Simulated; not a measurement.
```xyz
5

Al   -0.9026   -0.2304    0.9638
Br   -0.6017   -2.2576    1.8237
N    -1.2896    1.4125    0.5378
O    -0.2097    0.5194   -0.5407
H     0.5976    1.0452   -0.5021
```

Geometry: PBE0-D3(BJ)/def2-SVP.

These are results of isolated molecule in a Gaussian basis; Kohn-Sham density functional theory, functional PBE0, not measurements.

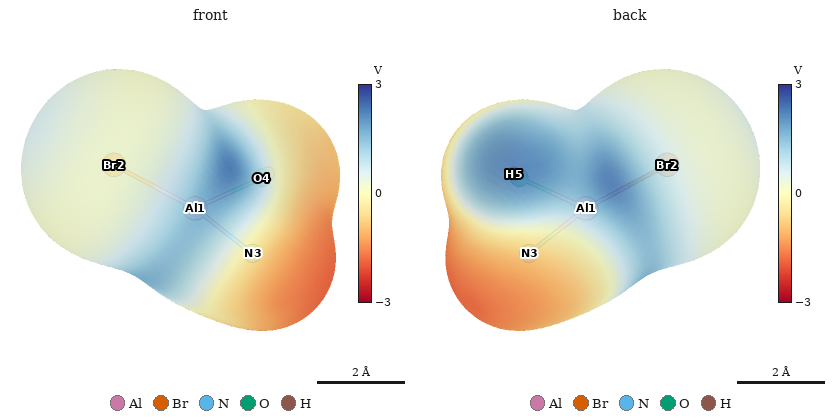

AlBrHNO. The electrostatic potential painted on the density surface at 0.001 e/bohr³, seen from the front and from behind; the colour scale runs from red (negative) to blue (positive).

Question: Describe the electrostatic potential map.

Answer: The most negative region (about −1.8 V) lies over N3, the most positive (about +2.3 V) over Al1 and H5. N3 is a likely acceptor of a hydrogen bond.

Question: What dipole moment does the calculation give?

Answer: Its dipole moment is 2.98 D.

The run behind this (5 atoms in its input) took 8.1 s of wall time on one thread of Intel Xeon Platinum 8488C (Sapphire Rapids). The host was shared, so the time is rough. The program was a development build.
